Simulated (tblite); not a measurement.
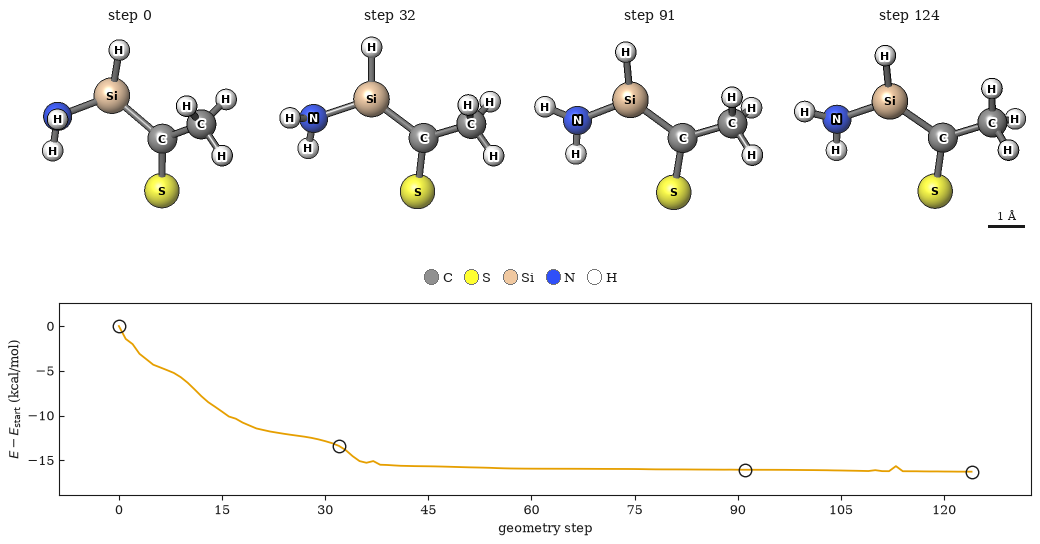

Frames of a relaxation of C$_{2}$H$_{6}$NSSi (multiplicity 2), marked on the history of the run. Style: ball-and-stick. Shown at a tilt.

Theory: GFN2-xTB geometry optimisation, gas phase (tblite). 

Describe the path.

Answer. The energy falls by 16.3 kcal/mol in 124 geometry steps. The atom that moves furthest after the best rigid fit is an H atom (1.28 Å). Largest moves by element: H 1.28 Å, Si 0.97 Å, S 0.45 Å, C 0.36 Å, N 0.26 Å. Among the contacts that change: C–Si 1.880 → 1.806 Å, H–Si 1.478 → 1.448 Å, C–S 1.670 → 1.695 Å, H–N 1.027 → 1.009 Å. Bond angles that change, for instance: C–Si–H 110.6° → 129.0°, Si–N–H 109.6° → 123.5°, Si–N–H 109.4° → 118.2°. Among other motions, groups turn about C–C by about 35°. From step 0 to 32: an H atom moves most (0.87 Å), energy −13.4 kcal/mol. From step 32 to 91: an H atom moves most (0.70 Å), energy −2.67 kcal/mol. From step 91 to 124: an H atom moves most (0.36 Å), energy −0.22 kcal/mol.

```csv
step,"E − E(0), kcal/mol"
0,0.00
1,-1.44
2,-2.02
3,-3.10
4,-3.71
5,-4.32
6,-4.62
7,-4.93
8,-5.24
9,-5.71
10,-6.33
16,-10.11
22,-11.79
28,-12.50
34,-14.55
40,-15.58
46,-15.69
52,-15.81
58,-15.93
64,-15.95
70,-15.97
76,-15.99
82,-16.03
88,-16.05
94,-16.07
100,-16.10
106,-16.16
112,-16.22
118,-16.25
124,-16.28
```

The GFN2-xTB geometry optimisation behind this (11 atoms in its input) needed 0.55 s of wall time on one thread of Arm Neoverse V2, with a peak memory of 0.18 GiB. The host was shared, so the time is rough.
